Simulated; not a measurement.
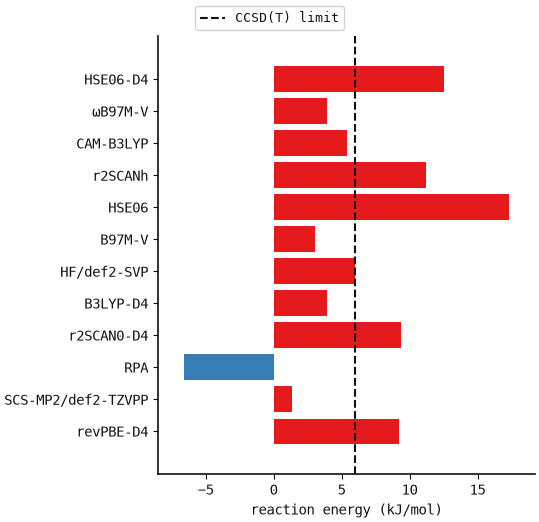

Electronic reaction energy of SiH₂IF (F[SiH2]I) + CH₇NOSi (CN[SiH2]O) → CH₈FNOSi₂ (CN([SiH2]O)[SiH2]F) + HI (I) (SMILES in brackets) at several levels (functionals in def2-TZVPP unless a basis is named), isolated molecules at PBE0-D4 triple-zeta geometries, minima by their frequencies, no zero-point or thermal terms. The line is frozen-core CCSD(T) at the basis limit (MP2 extrapolated from triple and quadruple zeta, plus CCSD(T) less MP2 in a smaller set). RPA holds a correlation term that converges slowly with the basis, so part of the distance to the limit is basis error. No dispersion term is added to CAM-B3LYP, r2SCANh and HSE06. The distance of HF/def2-SVP and SCS-MP2/def2-TZVPP to the limit includes basis error. Core potentials past Kr. The limit lies 8.7 kJ/mol from CCSD(T)/def2-TZVPP, so the line itself is uncertain by a part of that.

What range do the values span, the line included?

Answer. From −6.6 kJ/mol (RPA) to 17.3 kJ/mol (HSE06).

What do zero-point energy and temperature add?

Answer. Zero-point change −11.3 kJ/mol; at 298.15 K and 1 bar the CCSD(T) limit plus thermal terms gives an enthalpy of reaction of −3.1 and a free energy of 4.5 kJ/mol (harmonic PBE0-D4 modes, ideal gas).

Caveats: outer-core shells are correlated without core-valence functions, which makes the correlated values less sure; spin-orbit coupling is left out, and with I it can shift these values; one conformer of each flexible molecule.
